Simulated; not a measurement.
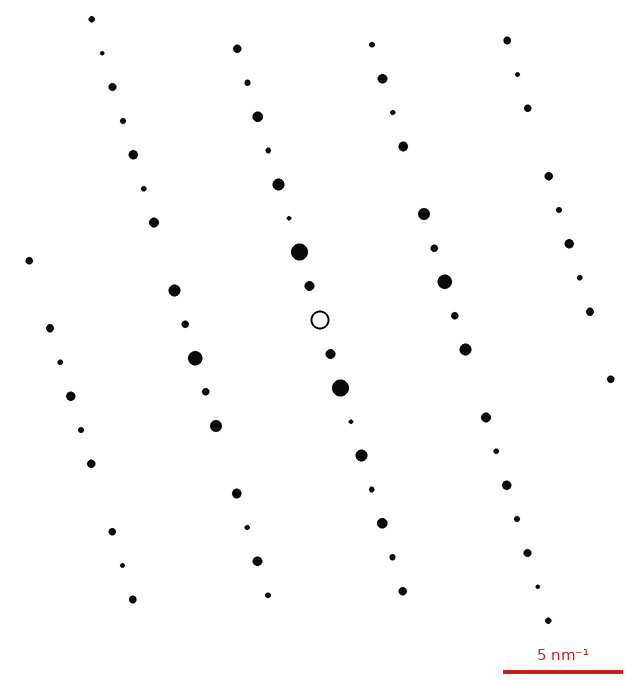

The pattern is a kinematic simulation for 120 kV electrons (no multiple scattering; isotropic B = 0.5 Å²).

It belongs to CsPaO2, space group R-3m (No. 166), a = 3.64 Å, c = 20.07 Å (hexagonal axes). Structure: the end point of a relaxation at fixed volume with DFT PBEsol, scalar-relativistic, plane waves, PAW; the starting structure was generated, so it need not be a known form of this composition.

**Measure the pattern against the scale bar and name the zone.**

The spots form a rectangular net whose two shortest vectors correspond to d = 6.69 Å and 1.82 Å, 90.0° apart. They index as 0 0 3 and 1 -2 0, so the zone axis is [210] (or an equivalent direction of <210>).

Cost: the PBEsol fixed-volume relaxation behind this (4 atoms in its input) took 42 s of wall time on 4 threads (processor not recorded). The program was a development build.
